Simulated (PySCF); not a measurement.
**Run report: C2H2F2OTi, energy and gradient calculation**

The run: energy and gradient calculation of C2H2F2OTi, SMILES C#[C][Ti]([OH])([F])[F]. Method and program: HF/3-21G, RHF (PySCF 2.14.0).

The geometry comes from this level: PBE0-D4/def2-TZVP. Figures and captions count atoms from 1; the log counts them from 0 in places.

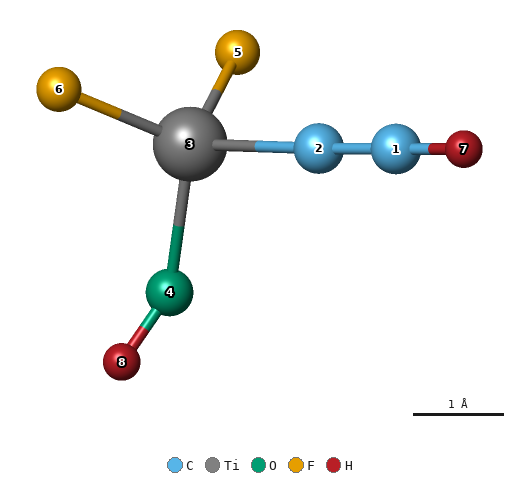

Figure 1. The structure (ball-and-stick view, seen at a tilt; atoms are numbered from 1 in the order of the input). Sticks mark near contacts. Bond lengths as drawn: C–C 1.21 Å, C–H 1.07 Å, C–Ti 2.02 Å, F–Ti 1.75 Å, H–O 0.96 Å and O–Ti 1.76 Å.

**Results in brief**

| quantity | value |
| --- | --- |
| outcome | converged |
| total energy | −1193.152871 hartree |
| basis functions | 76 |
| largest force | 1.604 eV/Å |
| HOMO | −11.15 eV |
| LUMO | 1.49 eV |
| dipole moment | 2.77 D |
| hardware | 1 thread of Intel Xeon @ 2.70GHz, 189 GiB of memory available, shared host |
| wall time | 3.9 s |
| peak memory | 0.15 GiB |

**Input (calc.py)**
```python
import pyscf.grad
from pyscf import gto, scf

mol = gto.M(
    atom='''
C    1.390800  -1.352800  -1.371000
C    0.781700  -0.555600  -0.688200
Ti  -0.200100   0.795400   0.450900
O   -1.850300   0.211200   0.648400
F   -0.201100   2.344200  -0.360300
F    0.613600   0.882700   1.994400
H    1.928600  -2.051200  -1.972400
H   -2.370900  -0.331100   1.242500
''',
    basis='3-21g',
    max_memory=1860,
    verbose=3,
)

hf = scf.RHF(mol)
hf.conv_tol = 1e-10
hf.kernel()
if not hf.converged:
    hf = hf.newton().run(hf.mo_coeff, hf.mo_occ)

e_tot = hf.e_tot
print('E = %.10f Eh' % e_tot)
grad = hf.Gradients().kernel()
dip = hf.dip_moment()
pop, q = hf.mulliken_pop()
```

Launched with:
```bash
OMP_NUM_THREADS=1 python calc.py
```

**Log**
```
converged SCF energy = -1193.15287134709
E = -1193.1528713471 Eh
--------------- RHF gradients ---------------
         x                y                z
0 C     0.0089698418    -0.0109259333    -0.0093938047
1 C    -0.0122597477     0.0120733229     0.0105639294
2 Ti     0.0096501251    -0.0039208440     0.0029921997
3 O    -0.0295060516    -0.0083676131    -0.0056371071
4 F    -0.0006383617     0.0184029270    -0.0119662662
5 F     0.0103273023    -0.0005324228     0.0176708691
6 H     0.0060674172    -0.0078120439    -0.0067222740
7 H     0.0073894745     0.0010826073     0.0024924538
----------------------------------------------
Dipole moment(X, Y, Z, Debye): -1.01762, -2.51665,  0.54314
 ** Mulliken pop  **
pop of  0 C 1s            1.98723
pop of  0 C 2s            0.43382
pop of  0 C 3s            0.82561
pop of  0 C 2px           0.48915
pop of  0 C 2py           0.53404
pop of  0 C 2pz           0.50265
pop of  0 C 3px           0.55465
pop of  0 C 3py           0.56178
pop of  0 C 3pz           0.55007
pop of  1 C 1s            1.98814
pop of  1 C 2s            0.40618
pop of  1 C 3s            0.71963
pop of  1 C 2px           0.47604
pop of  1 C 2py           0.52086
pop of  1 C 2pz           0.49433
pop of  1 C 3px           0.60756
pop of  1 C 3py           0.63248
pop of  1 C 3pz           0.62074
pop of  2 Ti 1s           1.99978
pop of  2 Ti 2s           1.99878
pop of  2 Ti 3s           2.00629
pop of  2 Ti 4s           0.15466
pop of  2 Ti 5s           0.00673
pop of  2 Ti 2px          1.99820
pop of  2 Ti 2py          1.99822
pop of  2 Ti 2pz          1.99837
pop of  2 Ti 3px          1.99968
pop of  2 Ti 3py          2.00050
pop of  2 Ti 3pz          1.99991
pop of  2 Ti 4px          0.14121
pop of  2 Ti 4py          0.14227
pop of  2 Ti 4pz          0.13348
pop of  2 Ti 5px          0.00895
pop of  2 Ti 5py          0.00418
pop of  2 Ti 5pz          0.00605
pop of  2 Ti 3dxy         0.09697
pop of  2 Ti 3dyz         0.09854
pop of  2 Ti 3dz^2        0.06920
pop of  2 Ti 3dxz         0.09490
pop of  2 Ti 3dx2-y2      0.08345
pop of  2 Ti 4dxy         0.22353
pop of  2 Ti 4dyz         0.22083
pop of  2 Ti 4dz^2        0.16645
pop of  2 Ti 4dxz         0.21495
pop of  2 Ti 4dx2-y2      0.18435
pop of  3 O 1s            1.98521
pop of  3 O 2s            0.40923
pop of  3 O 3s            1.46577
pop of  3 O 2px           0.68860
pop of  3 O 2py           0.70766
pop of  3 O 2pz           0.70783
pop of  3 O 3px           0.91254
pop of  3 O 3py           0.97928
pop of  3 O 3pz           0.98265
pop of  4 F 1s            1.98474
pop of  4 F 2s            0.44206
pop of  4 F 3s            1.54277
pop of  4 F 2px           0.83414
pop of  4 F 2py           0.79541
pop of  4 F 2pz           0.81847
pop of  4 F 3px           1.04516
pop of  4 F 3py           0.99773
pop of  4 F 3pz           1.03021
pop of  5 F 1s            1.98474
pop of  5 F 2s            0.44188
pop of  5 F 3s            1.54267
pop of  5 F 2px           0.81829
pop of  5 F 2py           0.83177
pop of  5 F 2pz           0.79853
pop of  5 F 3px           1.03003
pop of  5 F 3py           1.04553
pop of  5 F 3pz           1.00116
pop of  6 H 1s            0.45287
pop of  6 H 2s            0.21430
pop of  7 H 1s            0.40384
pop of  7 H 2s            0.14959
 ** Mulliken atomic charges  **
charge of    0C =     -0.43900
charge of    1C =     -0.46594
charge of    2Ti =      1.94959
charge of    3O =     -0.83877
charge of    4F =     -0.49069
charge of    5F =     -0.49460
charge of    6H =      0.33283
charge of    7H =      0.44657
```

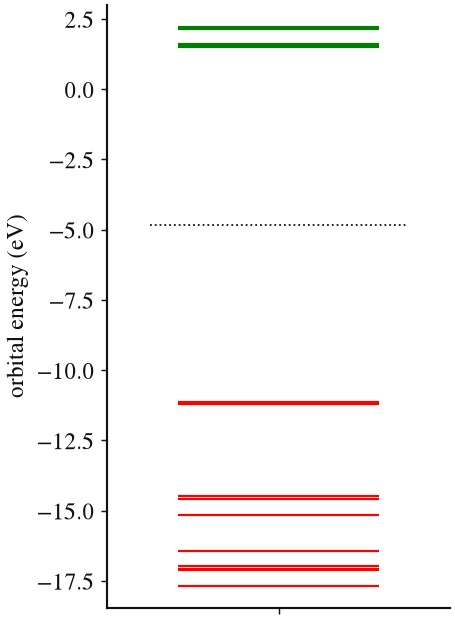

Figure 2. Orbital energies near the frontier; the dotted line parts filled from empty levels, and levels within 0.02 eV of each other stand side by side. Highest filled −11.15 eV, lowest empty 1.49 eV, 12.64 eV apart.
